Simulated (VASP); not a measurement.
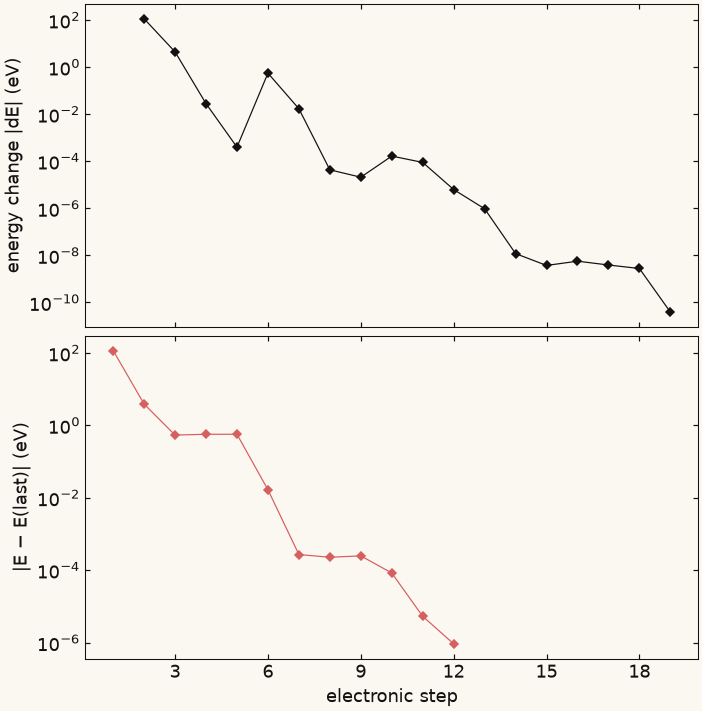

The plot shows the electronic steps of a calculation: energy change |dE|, distance of the free energy from its last value. Energy differences below 3 × 10⁻⁸ eV aren't drawn.

CdS (2 atoms in the cell), run with VASP.

INCAR
```
ENCUT = 520.000000
GGA = PE
PREC = Accurate
IBRION = -1
ISIF = 2
NBANDS = 16
NELM = 120
NSW = 0
LASPH = .TRUE.
LCHARG = .FALSE.
LWAVE = .FALSE.
LREAL = .FALSE.
EDIFF = 1e-09
ISMEAR = 1
SIGMA = 0.05
```

KPOINTS
```
KPOINTS created by Atomic Simulation Environment
0
Gamma
8 8 8
0 0 0
```

POSCAR
```
Cd S
 1.0000000000000000
     0.0000000000000000    2.9392148400000000    2.9392148400000000
     3.1049865570000001    0.0000000000000000    2.9392148400000000
     3.1049865570000001    2.9392148400000000    0.0000000000000000
 Cd  S
   1   1
Cartesian
  0.0000000000000000  0.0000000000000000  0.0000000000000000
  1.5524932784999999  1.4696074199999998  1.4696074199999998
```

Question: Did the calculation converge?

Answer: The run converged; it took 19 steps. The energy change falls unevenly and jumps up by a factor of two or more twice on the way down, most sharply at step 6 (by about 3 orders of magnitude). The jump at step 6 comes where the charge density, held fixed for the first 5 steps, starts to be updated.

Question: Read the energy change at the first and at the last step drawn.

Answer: It starts near 100 and ends near 4 × 10⁻¹¹ eV.

Time and hardware: the VASP run behind this (2 atoms in its input) took 20 s of wall time on one MPI rank of Intel Xeon 6975P-C. Launch command: `mpirun -np 1 vasp_std`. The host was shared with other jobs.
